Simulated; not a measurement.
# RbZnOs3: from a guess to a relaxed structure, part 2 of 4

The task: take a trial cell of RbZnOs3 to zero force and stress.

DFT PBE, scalar-relativistic, plane waves, PAW. Earlier steps stand in the parts before.

## (3) Coarse relaxation

Changes to input.yaml since step 2:

```diff
@@ -24 +24,6 @@
   eigenvalues: true
+relax:
+  adjacent_minimum: "off"
+  f_tol: 0.04
+  max_steps: 70
+  cell: { stress_tol: 0.4 }
```

Started as:

```
> dft run input.yaml --threads 1 --pin off --max-ram 2560MiB --backend cpu --events-out ev --progress --plain --runs-dir out
```

The log of the run:

```text
Warning: RAYON_NUM_THREADS=1 ignored (pool sized by the plan → 1); use --threads N
Engine: dft, aarch64-unknown-linux-gnu
Pseudopotentials: kind: paw
Pseudopotential: Rb, paw, valence charge 9, recommended cutoff 420 eV (normal), Rb.paw
Pseudopotential: Zn, paw, valence charge 12, recommended cutoff 420 eV (normal), Zn.paw
Pseudopotential: Os, paw, valence charge 16, recommended cutoff 420 eV (normal), Os.paw
Functional definition: PBE
  parameter kappa = 0.804
  parameter beta = 0.06672455060314922
  exchange = pbe_x(kappa = kappa, mu = beta*pi^2/3)
  correlation = pbe_c(beta = beta)
Crystal: 5 atoms, lattice volume = 145.822 Å³
Basis set: ecut = 420 eV, 2779 PW (Γ), exchange–correlation on 50×50×180 points (8 copies of the dense FFT grid, shifted against one another)
Bands: 42, of which v1, the nominal top of the filled ones, is band 35 counted from 1 (34 counted from 0)
Symmetry: 6 space group operations
Space group: P3m1 (ITA 156), of the structure as read, at distance tolerance 5.3e-5 Å
k-points: 14 of 72 (time reversal used)
Non-local potential: Rb, projectors of the file, l = 0: 3, l = 1: 2, l = 2: 2
Non-local potential: Zn, projectors of the file, l = 0: 2, l = 1: 2, l = 2: 3, l = 3: 1
Non-local potential: Os, projectors of the file, l = 0: 3, l = 1: 2, l = 2: 2, l = 3: 1
PAW form: soft (Blöchl's): semilocal exchange-correlation on the pseudo side does not see the compensation charge
PAW one-centre angular grid: Rb, 110 points (default); XC on 64 Gauss nodes
PAW one-centre angular grid: Zn, 590 points (default); XC on 64 Gauss nodes
PAW one-centre angular grid: Os, 590 points (default); XC on 64 Gauss nodes
Initial density: superposition of atomic densities (neutral atoms: chi_scale 0, normalization atom), corrected by the library's trained network
Initial wavefunctions: pseudopotential atomic-orbital guess
Functional: x = pbe(κ = 0.804, μ = 0.2195149727645171), c = pbe(β = 0.06672455060314922)
SCF iter   1: F=—  HF=-40729.617632 eV  |F-HF|=—  |Δ(HF+E_count)|=         —  Δρ=1.07e-2  dr2=4.14e-1  ethr=1.77e-3  ⟨swp⟩=6.7  Hψ=2194  notcnv=0
preconditioner: auto → Kerker (q_TF=auto, 2.408 Å⁻¹)  [metal: Δε(μ)=0.003 eV  Ē_g=5.713 eV  σ=0.100 eV  W_gap=0.02  n_scr=38 (ndim 8)  ℏωp=20.2 eV  f_vac=0.007  D(μ)=10.59/eV (n_scr^D=122)]
SCF iter   2: F=—  HF=-40729.604024 eV  |F-HF|=—  |Δ(HF+E_count)|=   1.36e-2  Δρ=5.04e-3  dr2=1.15e-1  ethr=6.00e-4  ⟨swp⟩=1.0  Hψ=700  notcnv=0
SCF iter   3: F=—  HF=-40729.599162 eV  |F-HF|=—  |Δ(HF+E_count)|=   4.86e-3  Δρ=1.20e-3  dr2=1.58e-2  ethr=1.67e-4  ⟨swp⟩=1.0  Hψ=576  notcnv=0
SCF iter   4: F=—  HF=-40729.598412 eV  |F-HF|=—  |Δ(HF+E_count)|=   7.51e-4  Δρ=5.12e-4  dr2=4.77e-3  ethr=2.28e-5  ⟨swp⟩=1.1  Hψ=577  notcnv=0
SCF iter   5: F=—  HF=-40729.598201 eV  |F-HF|=—  |Δ(HF+E_count)|=   2.11e-4  Δρ=5.33e-4  dr2=4.17e-4  ethr=6.91e-6  ⟨swp⟩=2.0  Hψ=749  notcnv=0
SCF iter   6: F=—  HF=-40729.598071 eV  |F-HF|=—  |Δ(HF+E_count)|=   1.30e-4  Δρ=2.43e-4  dr2=9.41e-5  ethr=6.05e-7  ⟨swp⟩=2.0  Hψ=749  notcnv=0
SCF iter   7: F=—  HF=-40729.598053 eV  |F-HF|=—  |Δ(HF+E_count)|=   1.83e-5  Δρ=7.82e-5  dr2=1.98e-5  ethr=1.36e-7  ⟨swp⟩=2.0  Hψ=667  notcnv=0  defer=1
SCF iter   8: F=—  HF=-40729.598053 eV  |F-HF|=—  |Δ(HF+E_count)|=   4.39e-9  Δρ=2.70e-5  dr2=2.67e-6  ethr=2.86e-8  ⟨swp⟩=2.4  Hψ=866  notcnv=0  defer=1
SCF iter   9: F=—  HF=-40729.598053 eV  |F-HF|=—  |Δ(HF+E_count)|=   2.33e-7  Δρ=8.53e-6  dr2=2.77e-7  ethr=3.87e-9  ⟨swp⟩=2.0  Hψ=870  notcnv=0  defer=1
SCF iter  10: F=-40729.598053 eV  HF=-40729.598053 eV  |F-HF|=3.99e-9  |Δ(HF+E_count)|=   5.11e-8  Δρ=3.41e-6  dr2=1.88e-8  ethr=1.45e-10  ⟨swp⟩=8.2  Hψ=2209  notcnv=0
SCF 1 converged in 10 iterations: F = -40729.598053 eV  dr2 = 1.88e-8
relax step   1: F+E_penalty+E_count = -40729.59805332 eV  Δ(F+E_penalty+E_count) = +0.000e0 eV  max|allowed force component| = 3.543e0 eV/Å  Δτ_max = 0.0000 Å  P = -21.639 GPa  Ω = 145.822 Å³  (10 SCF iters, dr2 threshold 1.00e-7 eV, accepted)
Crystal: 5 atoms, lattice volume = 127.834 Å³
Basis set: ecut = 420 eV, 2495 PW (Γ), exchange–correlation on 50×50×180 points (8 copies of the dense FFT grid, shifted against one another)
Initial density: handed on by an earlier stage of this run
Initial wavefunctions: those handed on with the density
SCF iter   1: F=—  HF=-40733.970759 eV  |F-HF|=—  |Δ(HF+E_count)|=         —  Δρ=4.47e-2  dr2=3.31e1  ethr=3.10e-3  ⟨swp⟩=6.6  Hψ=2134  notcnv=0
preconditioner: auto → Kerker (q_TF=auto, 2.462 Å⁻¹)  [metal: Δε(μ)=0.025 eV  Ē_g=6.490 eV  σ=0.100 eV  W_gap=0.14  n_scr=38 (ndim 8)  ℏωp=21.5 eV  f_vac=0.007  D(μ)=6.21/eV (n_scr^D=64)]
SCF iter   2: F=—  HF=-40733.089933 eV  |F-HF|=—  |Δ(HF+E_count)|=   8.81e-1  Δρ=1.92e-2  dr2=8.53e0  ethr=3.10e-3  ⟨swp⟩=2.0  Hψ=746  notcnv=0  defer=1
SCF iter   3: F=—  HF=-40732.777479 eV  |F-HF|=—  |Δ(HF+E_count)|=   3.12e-1  Δρ=6.76e-3  dr2=4.45e-1  ethr=3.10e-3  ⟨swp⟩=2.0  Hψ=695  notcnv=0  defer=2
SCF iter   4: F=—  HF=-40732.755525 eV  |F-HF|=—  |Δ(HF+E_count)|=   2.20e-2  Δρ=5.28e-3  dr2=1.04e-1  ethr=6.45e-4  ⟨swp⟩=2.2  Hψ=1020  notcnv=0  defer=14
SCF iter   5: F=—  HF=-40732.737158 eV  |F-HF|=—  |Δ(HF+E_count)|=   1.84e-2  Δρ=2.02e-3  dr2=1.12e-2  ethr=1.50e-4  ⟨swp⟩=2.0  Hψ=840  notcnv=0  defer=14
SCF iter   6: F=—  HF=-40732.735515 eV  |F-HF|=—  |Δ(HF+E_count)|=   1.64e-3  Δρ=8.16e-4  dr2=3.93e-3  ethr=1.62e-5  ⟨swp⟩=2.0  Hψ=770  notcnv=0  defer=14
SCF iter   7: F=—  HF=-40732.735160 eV  |F-HF|=—  |Δ(HF+E_count)|=   3.55e-4  Δρ=2.89e-4  dr2=3.16e-4  ethr=5.69e-6  ⟨swp⟩=2.0  Hψ=644  notcnv=0  defer=14
SCF iter   8: F=—  HF=-40732.735187 eV  |F-HF|=—  |Δ(HF+E_count)|=   2.69e-5  Δρ=1.32e-4  dr2=3.71e-5  ethr=4.58e-7  ⟨swp⟩=2.0  Hψ=853  notcnv=0  defer=14
SCF iter   9: F=—  HF=-40732.735187 eV  |F-HF|=—  |Δ(HF+E_count)|=   2.89e-8  Δρ=4.47e-5  dr2=5.56e-6  ethr=5.38e-8  ⟨swp⟩=2.2  Hψ=722  notcnv=0  defer=14
SCF iter  10: F=—  HF=-40732.735187 eV  |F-HF|=—  |Δ(HF+E_count)|=   2.65e-7  Δρ=1.64e-5  dr2=7.36e-7  ethr=8.05e-9  ⟨swp⟩=2.1  Hψ=845  notcnv=0  defer=14
SCF iter  11: F=-40732.735187 eV  HF=-40732.735188 eV  |F-HF|=8.85e-8  |Δ(HF+E_count)|=   4.77e-8  Δρ=6.60e-6  dr2=1.73e-7  ethr=7.25e-10  ⟨swp⟩=10.2  Hψ=2325  notcnv=0
SCF 2 converged in 11 iterations: F = -40732.735187 eV  dr2 = 1.73e-7
relax step   2: F+E_penalty+E_count = -40732.73518745 eV  Δ(F+E_penalty+E_count) = -3.137e0 eV  max|allowed force component| = 2.353e0 eV/Å  Δτ_max = 0.1949 Å  P = -15.818 GPa  Ω = 127.834 Å³  energy of the carried Pulay correction = +2.945e-3 eV  (11 SCF iters, dr2 threshold 5.00e-7 eV, accepted)
Crystal: 5 atoms, lattice volume = 109.889 Å³
Basis set: ecut = 420 eV, 2187 PW (Γ), exchange–correlation on 50×50×180 points (8 copies of the dense FFT grid, shifted against one another)
SCF iter   1: F=—  HF=-40735.195305 eV  |F-HF|=—  |Δ(HF+E_count)|=         —  Δρ=4.42e-2  dr2=3.49e1  ethr=3.10e-3  ⟨swp⟩=7.9  Hψ=2463  notcnv=0
preconditioner: auto → Resta (q_TF=auto, 2.525 Å⁻¹)  ε∞=11.2  [insulator: Δε(μ)=0.113 eV  Ē_g=7.267 eV  σ=0.100 eV  W_gap=0.57  n_scr=38 (ndim 8)  ℏωp=23.2 eV  f_vac=0.003  D(μ)=3.10/eV (n_scr^D=26)  ε∞_Penn≈11.2]
SCF iter   2: F=—  HF=-40733.769729 eV  |F-HF|=—  |Δ(HF+E_count)|=    1.43e0  Δρ=1.13e-2  dr2=7.79e-1  ethr=3.10e-3  ⟨swp⟩=2.1  Hψ=787  notcnv=0  defer=16
preconditioner: auto → Kerker (q_TF=auto, 2.525 Å⁻¹)  [metal: Δε(μ)=0.034 eV  Ē_g=7.148 eV  σ=0.100 eV  W_gap=0.18  n_scr=38 (ndim 8)  ℏωp=23.2 eV  f_vac=0.002  D(μ)=6.21/eV (n_scr^D=64)]
SCF iter   3: F=—  HF=-40733.733183 eV  |F-HF|=—  |Δ(HF+E_count)|=   3.65e-2  Δρ=5.38e-3  dr2=5.82e-2  ethr=1.13e-3  ⟨swp⟩=1.1  Hψ=701  notcnv=0  defer=16
SCF iter   4: F=—  HF=-40733.732774 eV  |F-HF|=—  |Δ(HF+E_count)|=   4.08e-4  Δρ=3.27e-3  dr2=1.78e-2  ethr=8.43e-5  ⟨swp⟩=2.0  Hψ=718  notcnv=0  defer=16
SCF iter   5: F=—  HF=-40733.728546 eV  |F-HF|=—  |Δ(HF+E_count)|=   4.23e-3  Δρ=8.78e-4  dr2=2.52e-3  ethr=2.58e-5  ⟨swp⟩=2.0  Hψ=819  notcnv=0  defer=16
SCF iter   6: F=—  HF=-40733.728332 eV  |F-HF|=—  |Δ(HF+E_count)|=   2.14e-4  Δρ=4.08e-4  dr2=5.95e-4  ethr=3.66e-6  ⟨swp⟩=1.9  Hψ=698  notcnv=0  defer=16
SCF iter   7: F=—  HF=-40733.728314 eV  |F-HF|=—  |Δ(HF+E_count)|=   1.80e-5  Δρ=1.41e-4  dr2=3.74e-5  ethr=8.62e-7  ⟨swp⟩=2.0  Hψ=746  notcnv=0  defer=16
SCF iter   8: F=—  HF=-40733.728314 eV  |F-HF|=—  |Δ(HF+E_count)|=   8.53e-8  Δρ=3.76e-5  dr2=2.30e-6  ethr=5.42e-8  ⟨swp⟩=2.0  Hψ=918  notcnv=0  defer=16
SCF iter   9: F=—  HF=-40733.728314 eV  |F-HF|=—  |Δ(HF+E_count)|=   4.71e-7  Δρ=1.96e-5  dr2=8.36e-7  ethr=7.25e-10  ⟨swp⟩=11.8  Hψ=2717  notcnv=0
SCF iter  10: F=-40733.728314 eV  HF=-40733.728314 eV  |F-HF|=6.49e-9  |Δ(HF+E_count)|=   3.43e-8  Δρ=5.07e-6  dr2=5.29e-8  ethr=7.25e-10  ⟨swp⟩=4.4  Hψ=1941  notcnv=0
SCF 3 converged in 10 iterations: F = -40733.728314 eV  dr2 = 5.29e-8
relax step   3: F+E_penalty+E_count = -40733.72831440 eV  Δ(F+E_penalty+E_count) = -9.931e-1 eV  max|allowed force component| = 1.807e0 eV/Å  Δτ_max = 0.1721 Å  P = +4.752 GPa  Ω = 109.889 Å³  energy of the carried Pulay correction = +6.297e-3 eV  (10 SCF iters, dr2 threshold 5.00e-7 eV, accepted)
[... from here on, the SCF cycles and remarks between the steps are left out ...]
relax step   4: F+E_penalty+E_count = -40734.06947971 eV  Δ(F+E_penalty+E_count) = -3.412e-1 eV  max|allowed force component| = 8.633e-1 eV/Å  Δτ_max = 0.1947 Å  P = -4.299 GPa  Ω = 108.694 Å³  energy of the carried Pulay correction = +6.537e-3 eV  (9 SCF iters, dr2 threshold 5.00e-7 eV, accepted)
relax step   5: F+E_penalty+E_count = -40734.69014107 eV  Δ(F+E_penalty+E_count) = -6.207e-1 eV  max|allowed force component| = 6.809e-1 eV/Å  Δτ_max = 0.1966 Å  P = -8.830 GPa  Ω = 102.810 Å³  energy of the carried Pulay correction = +7.753e-3 eV  (9 SCF iters, dr2 threshold 5.00e-7 eV, accepted)
relax step   6: F+E_penalty+E_count = -40735.33095828 eV  Δ(F+E_penalty+E_count) = -6.408e-1 eV  max|allowed force component| = 1.739e0 eV/Å  Δτ_max = 0.1975 Å  P = -9.464 GPa  Ω = 95.549 Å³  energy of the carried Pulay correction = +9.335e-3 eV  (12 SCF iters, dr2 threshold 5.00e-7 eV, accepted)
relax step   7: F+E_penalty+E_count = -40736.34307749 eV  Δ(F+E_penalty+E_count) = -1.012e0 eV  max|allowed force component| = 1.810e0 eV/Å  Δτ_max = 0.1141 Å  P = -2.596 GPa  Ω = 86.998 Å³  energy of the carried Pulay correction = +1.132e-2 eV  (11 SCF iters, dr2 threshold 5.00e-7 eV, accepted)
relax step   8: F+E_penalty+E_count = -40736.54296327 eV  Δ(F+E_penalty+E_count) = -1.999e-1 eV  max|allowed force component| = 8.315e-1 eV/Å  Δτ_max = 0.0879 Å  P = +8.403 GPa  Ω = 82.167 Å³  energy of the carried Pulay correction = +1.251e-2 eV  (12 SCF iters, dr2 threshold 5.00e-7 eV, accepted)
relax step   9: F+E_penalty+E_count = -40736.55084965 eV  Δ(F+E_penalty+E_count) = -7.886e-3 eV  max|allowed force component| = 2.171e0 eV/Å  Δτ_max = 0.1958 Å  P = +5.437 GPa  Ω = 87.436 Å³  energy of the carried Pulay correction = +1.122e-2 eV  (11 SCF iters, dr2 threshold 5.00e-7 eV, accepted)
relax step  10: F+E_penalty+E_count = -40736.74611537 eV  Δ(F+E_penalty+E_count) = -1.953e-1 eV  max|allowed force component| = 1.834e-1 eV/Å  Δτ_max = 0.1007 Å  P = +1.364 GPa  Ω = 86.950 Å³  energy of the carried Pulay correction = +1.133e-2 eV  (10 SCF iters, dr2 threshold 5.00e-7 eV, accepted)
relax step  11: F+E_penalty+E_count = -40736.75234171 eV  Δ(F+E_penalty+E_count) = -6.226e-3 eV  max|allowed force component| = 1.104e-1 eV/Å  Δτ_max = 0.0243 Å  P = +0.817 GPa  Ω = 87.002 Å³  energy of the carried Pulay correction = +1.132e-2 eV  (8 SCF iters, dr2 threshold 5.00e-7 eV, accepted)
relax step  12: F+E_penalty+E_count = -40736.75568470 eV  Δ(F+E_penalty+E_count) = -3.343e-3 eV  max|allowed force component| = 2.283e-2 eV/Å  Δτ_max = 0.0350 Å  P = -0.056 GPa  Ω = 87.182 Å³  energy of the carried Pulay correction = +1.128e-2 eV  (8 SCF iters, dr2 threshold 5.00e-7 eV, accepted)
Basis set: ecut = 420 eV, 1735 PW (Γ), exchange–correlation on 40×40×180 points (8 copies of the dense FFT grid, shifted against one another)
Initial wavefunctions: pseudopotential atomic-orbital guess (no wavefunctions were taken with the density)
iter 1 solved again at ethr=1.06e-5 eV; its pass at ethr=3.10e-3 eV (dr2=7.34e-3 eV) is discarded
SCF iter   1: F=—  HF=-40736.747001 eV  |F-HF|=—  |Δ(HF+E_count)|=         —  Δρ=6.19e-4  dr2=4.79e-5  ethr=1.06e-5  ⟨swp⟩=2.6  Hψ=3314  notcnv=0
eigensolver tolerance schedule: the retry pair's looser diagonalisation over-reported the residual by 152.21 of it (diagonalisation noise at 1.10 of the residual, at the tolerance the schedule requests for it); recorded, not acted on — ethr = c·dr2/N_el stays at c = 1.0e-1
preconditioner: auto → Resta (q_TF=auto, 2.624 Å⁻¹)  ε∞=12.3  [insulator: Δε(μ)=0.232 eV  Ē_g=7.760 eV  σ=0.100 eV  W_gap=0.54  n_scr=28 (ndim 8)  ℏωp=26.1 eV  f_vac=0.000  D(μ)=4.35/eV (n_scr^D=54)  ε∞_Penn≈12.3]
SCF iter   2: F=—  HF=-40736.747046 eV  |F-HF|=—  |Δ(HF+E_count)|=   4.52e-5  Δρ=4.04e-4  dr2=4.15e-5  ethr=6.94e-8  ⟨swp⟩=2.4  Hψ=1089  notcnv=0
SCF iter   3: F=—  HF=-40736.747063 eV  |F-HF|=—  |Δ(HF+E_count)|=   1.67e-5  Δρ=1.18e-4  dr2=1.90e-6  ethr=6.02e-8  ⟨swp⟩=2.0  Hψ=718  notcnv=0
SCF iter   4: F=—  HF=-40736.747057 eV  |F-HF|=—  |Δ(HF+E_count)|=   6.55e-6  Δρ=1.19e-5  dr2=1.69e-7  ethr=2.76e-9  ⟨swp⟩=2.0  Hψ=1027  notcnv=0
SCF iter   5: F=—  HF=-40736.747057 eV  |F-HF|=—  |Δ(HF+E_count)|=   1.74e-7  Δρ=4.24e-6  dr2=1.31e-8  ethr=2.45e-10  ⟨swp⟩=2.0  Hψ=783  notcnv=0
SCF iter   6: F=-40736.747057 eV  HF=-40736.747057 eV  |F-HF|=1.03e-9  |Δ(HF+E_count)|=   9.84e-9  Δρ=1.69e-6  dr2=2.09e-9  ethr=4.64e-12  ⟨swp⟩=5.6  Hψ=2201  notcnv=0
SCF 13 converged in 6 iterations: F = -40736.747057 eV  dr2 = 2.09e-9
relax step  13: F+E_penalty+E_count = -40736.74705679 eV  Δ(F+E_penalty+E_count) = +8.628e-3 eV  max|allowed force component| = 2.261e-2 eV/Å  Δτ_max = 0.0000 Å  P = -0.062 GPa  Ω = 87.182 Å³  stress off target by 6.49e-2 GPa  SCF on the basis re-selected at this cell (its energy is not comparable with the rows above)  (6 SCF iters)
basis re-selected at this cell: Δ(F+E_penalty+E_count) = +8.628e-3 eV, ΔP = -0.006 GPa vs the last step (what re-selecting the basis moved, of the pressure what is left beyond the Pulay correction that the steps carried, after the strain that the cell walked since its last selection, with what the two solves' SCF thresholds leave and, on support functions, any second-order correction that the steps lacked; it is no measure of the basis error at this ecutwfc). The dense FFT grid was sized anew with the basis: this SCF ran on 20×20×90 points, the steps before it on 25×25×90, so part of this shift can come from that change (see relax.cell in the input reference). This SCF's stress stands 6.49e-2 GPa from its target on what of the cell is left free (relax.cell.stress_tol is 4.00e-1 GPa) and its largest allowed force component is 2.26e-2 eV/Å (relax.f_tol is 4.00e-2 eV/Å): within both
SCF converged after 6 iterations
Free energy (F): -40736.747057 eV
Harris-Foulkes:  -40736.747057 eV  (|F-HF|=1.03e-9)
Internal energy: -40736.725301 eV  (E = F + TS)
E sigma→0 (E₀):  -40736.736179 eV
Entropy (-TS):   -0.021756 eV (-4.351 meV/atom)
Fermi energy:    17.485724 eV
--- Per-component energies (eV) ---
  E_band       = -445.055457
  E_kinetic    = 2010.293376
  E_local      = -10626.930438  (includes V_loc(G=0)·N_el)
  E_nonlocal   = 777.913442
  E_hartree    = 4745.877978
  E_xc         = -1068.119587
  E_vxc        = -1041.412005  (∫ρ·V_xc dr)
  E_paw        = -31477.781025  (= ΣΔE_a)
  E_vpaw       = -1056.671708  (= ΣTr[D̂ρ^β])
  E_aug_tail   = -0.000564  (compensation charges beyond the density's cutoff)
  E_ewald      = -5097.978482
  E_smearing   = -0.021756  (= −TS)
  E_closure    = 0.000000  (closes the sum)
  Σ components = -40736.747057   (vs F -40736.747057, Δ=0.00e0)
--- Forces (eV/Å), atoms counted from 1 ---
  atom   1  Rb     0.00000000    -0.00000000    -0.00584718
  atom   2  Zn    -0.00000000     0.00000000     0.00316858
  atom   3  Os     0.00000000    -0.00000000    -0.01490861
  atom   4  Os     0.00000000    -0.00000000    -0.00504874
  atom   5  Os    -0.00000000     0.00000000     0.02260414
  max |Σ_I F_I| component: 3.18e-5 eV/Å
--- Stress (GPa, compression-positive) ---
       -0.064931       0.000000       0.000000
        0.000000      -0.064931      -0.000000
        0.000000      -0.000000      -0.056620
  P = ⅓ Tr σ = -0.0622 GPa (-0.622 kbar)
--- Band table (eV; the first three rows and the last of 14) ---
  k-point 0: bands = ["-69.1857", "-68.9539", "-68.7338", "-28.9015", "-28.3351", "-28.3351", "-28.2427", "-28.1128", "-28.1128", "-27.9060", "-27.8898", "-27.8898", "-13.2226", "3.0898", "6.5281", "6.5281", "7.4798", "9.0240", "9.7337", "10.2665", "10.3314", "10.3314", "10.6489", "10.6489", "11.2334", "14.2988", "14.2988", "14.3887", "14.5274", "14.5274", "15.1173", "15.3179", "15.3179", "16.0990", "16.6670", "16.6670", "16.9005", "18.2620", "18.2620", "19.0351", "19.0351", "19.6875"]
  k-point 1: bands = ["-69.1857", "-68.9539", "-68.7338", "-28.9015", "-28.3351", "-28.3351", "-28.2427", "-28.1128", "-28.1128", "-27.9060", "-27.8898", "-27.8898", "-13.2226", "3.0894", "6.5281", "6.5281", "7.5087", "8.9278", "9.7467", "10.2931", "10.3314", "10.3314", "10.6490", "10.6490", "11.3024", "14.2988", "14.2988", "14.5274", "14.5274", "14.8659", "14.9170", "15.1816", "15.3179", "15.3179", "16.6669", "16.6669", "17.7111", "18.2623", "18.2623", "19.0350", "19.0350", "19.6523"]
  k-point 2: bands = ["-69.1746", "-68.9452", "-68.7248", "-28.8587", "-28.5255", "-28.3759", "-28.2512", "-28.1907", "-28.1419", "-28.0205", "-27.9205", "-27.9046", "-12.8817", "3.4327", "4.7142", "6.1205", "8.4069", "9.7264", "10.0546", "10.2852", "10.4646", "10.5253", "10.6249", "11.1188", "11.6374", "13.5332", "13.6438", "14.2628", "14.7746", "14.8697", "15.0394", "15.3300", "15.5356", "16.0674", "16.3521", "16.6152", "16.7927", "18.1338", "19.0046", "19.2634", "20.3560", "20.8778"]
  k-point 13: bands = ["-69.1353", "-68.9150", "-68.6928", "-28.8110", "-28.7699", "-28.7650", "-28.4687", "-28.4183", "-28.2496", "-28.1978", "-28.1577", "-27.9393", "-11.3862", "1.9283", "1.9308", "4.9058", "10.1812", "10.1960", "10.3871", "10.3876", "10.4257", "11.7789", "12.0245", "12.7143", "12.8294", "12.8556", "13.9769", "14.4289", "14.4502", "14.8742", "14.9250", "16.4588", "17.1590", "17.7844", "18.0094", "18.7083", "19.0805", "19.6241", "20.1824", "20.6710", "21.1301", "22.5012"]
--- Relaxed structure (12 steps of the walk, 12 accepted, 1 SCFs on fresh bases) ---
  F+E_penalty+E_count = -40736.74705679 eV   max|allowed force component| = 2.261e-2 eV/Å   (the final SCF, on the basis selected at the relaxed cell)
  cell:  # Å, volume = 87.1822 Å³
    - [2.8158706151926665, 2.2288274781572753e-9, -5.070339316878907e-17]
    - [-1.4079353095265545, 2.438615485412551, -2.1088304179612837e-17]
    - [-1.759913352555041e-16, -1.8612977372971883e-16, 12.696142377396994]
  atoms:
    - { symbol: Rb, position: [0.3333333333333332, 0.6666666666666665, 0.2557158501718988] }
    - { symbol: Zn, position: [0.6666666666666666, 0.3333333333333333, 0.5075861437778962] }
    - { symbol: Os, position: [-4.638273950199679e-17, 1.8421419260572043e-17, 0.014084739166885149] }
    - { symbol: Os, position: [-5.1676772628647804e-17, 1.489206384387995e-17, 0.683434971865746] }
    - { symbol: Os, position: [0.6666666666666666, 0.3333333333333333, 0.8482905850175739] }
```

Run time: 2.6 min. Hardware: 1 thread of Arm Neoverse V1, shared host; peak memory 0.4 GiB.

Step by step:

```csv
step,energy from step 1 (eV/cell),largest force component (eV/Å),pressure (GPa),volume (Å³)
1,0.0000,3.5433,-21.64,145.82
2,-3.1371,2.3531,-15.82,127.83
3,-4.1303,1.8072,4.75,109.89
4,-4.4714,0.8633,-4.30,108.69
5,-5.0921,0.6809,-8.83,102.81
6,-5.7329,1.7390,-9.46,95.55
7,-6.7450,1.8099,-2.60,87.00
8,-6.9449,0.8315,8.40,82.17
9,-6.9528,2.1707,5.44,87.44
10,-7.1481,0.1834,1.36,86.95
11,-7.1543,0.1104,0.82,87.00
12,-7.1576,0.0228,-0.06,87.18
13,-7.1490,0.0226,-0.06,87.18
```

Step 1 is the start. Step 13 repeats the geometry before it on a plane-wave basis chosen anew for that cell, so its energy need not be comparable with the rows above.

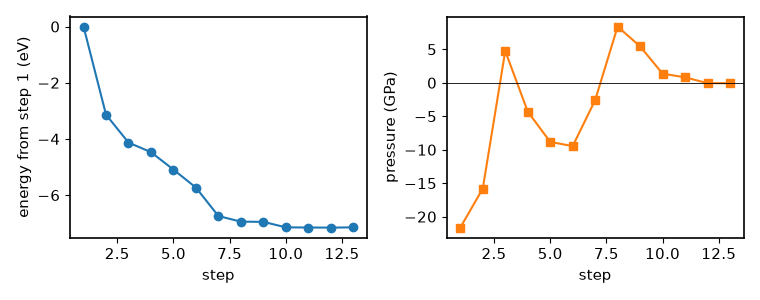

Energy and pressure along the relaxation.

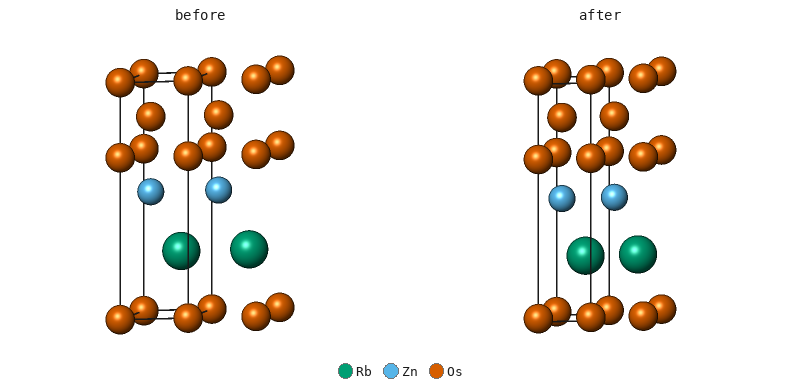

The structure before (left) and after (right) the relaxation, drawn at the same scale.

|  | before | after | change |
| --- | --- | --- | --- |
| a (Å) | 3.647 | 2.816 | -22.8 % |
| b (Å) | 3.647 | 2.816 | -22.8 % |
| c (Å) | 12.659 | 12.696 | +0.3 % |
| volume (Å³/atom) | 29.16 | 17.44 | -40.2 % |
| shortest distance (Å) | 2.908 | 2.650 | -8.9 % |
| space group (0.01 Å) | P3m1 | P3m1 | same |

The run keeps the 6 symmetry operations of the start, so it could not have lowered the symmetry.

(Part 2 of 4 ends here.)
